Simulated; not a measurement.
# Cs on Au(100): the work function

The potential energy of an electron, averaged over planes parallel to the surface, for a clean slab of Au(100) and one with Cs on its upper face (PBE). Zero is each slab's Fermi level.

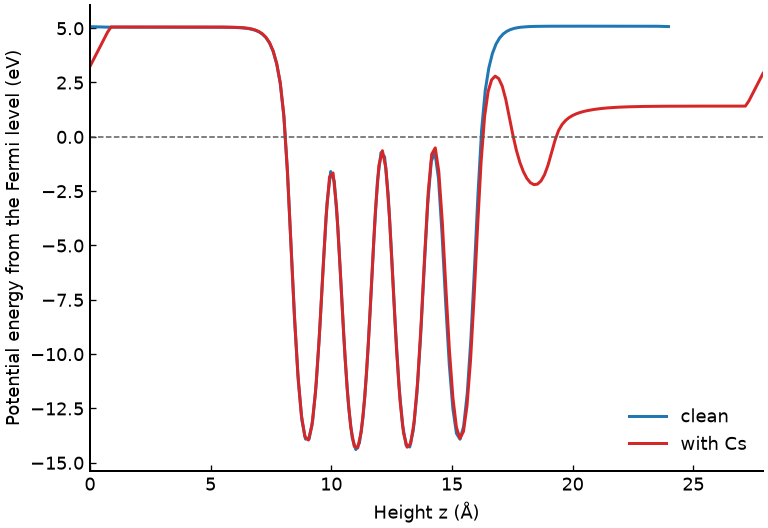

There is one Cs atom to 33.3 Å² of surface. Cs lowers the work function of the covered face from 5.09 to 1.41 eV; the bare lower face of the same slab stays at 5.05 eV. A drop means that the layer carries a dipole with its positive end outwards, of 0.68 e Å for each adsorbate. The slopes at the cell's edges are the counter-step of the dipole correction.

Unless a measurement is named, the values are calculated.

What the underlying runs cost (PBE, cutoff 420 eV), all on 4 threads of Arm Neoverse V1, shared host:

| run | formula | atoms | k-mesh | wall time |
| --- | --- | --- | --- | --- |
| relaxation of atoms | Au | 4 | 10×10×1 | 14 s |
| relaxation of atoms and DOS | CsAu16 | 17 | 5×5×1 | 7.6 min |
